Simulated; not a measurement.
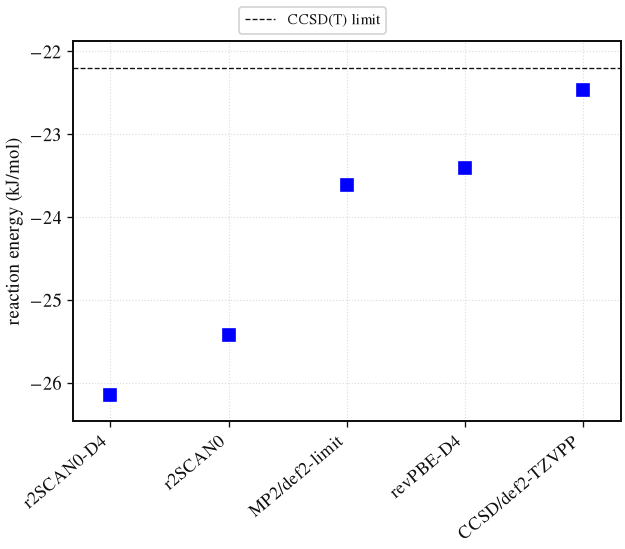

Electronic reaction energy of BGeH₅O (O[BH][GeH3]) + CH₃FS (FCS) → CH₄BFOS (OBC(F)S) + GeH₄ ([GeH4]) (SMILES in brackets) at several levels (functionals in def2-TZVPP unless a basis is named), isolated molecules at PBE0-D4 triple-zeta geometries, minima by their frequencies, no zero-point or thermal terms. The line is frozen-core CCSD(T) at the basis limit (MP2 extrapolated from triple and quadruple zeta, plus CCSD(T) less MP2 in a smaller set). No dispersion term is added to r2SCAN0. The distance of CCSD/def2-TZVPP to the limit includes basis error.

What do zero-point energy and temperature add?

Answer. Zero-point change −7.3 kJ/mol; at 298.15 K and 1 bar the CCSD(T) limit plus thermal terms gives an enthalpy of reaction of −29.5 and a free energy of −18.3 kJ/mol (harmonic PBE0-D4 modes, ideal gas).

Give the values.

Answer.
| level | kJ/mol | less CCSD(T) limit |
| --- | --- | --- |
| r2SCAN0-D4 | −26.1 | −3.9 |
| r2SCAN0 | −25.4 | −3.2 |
| MP2/def2-limit | −23.6 | −1.4 |
| revPBE-D4 | −23.4 | −1.2 |
| CCSD/def2-TZVPP | −22.5 | −0.3 |
| CCSD(T) limit | −22.2 | 0.0 |

Note: no scalar relativity up to krypton; outer-core shells are correlated without core-valence functions, which makes the correlated values less sure; one conformer of each flexible molecule.
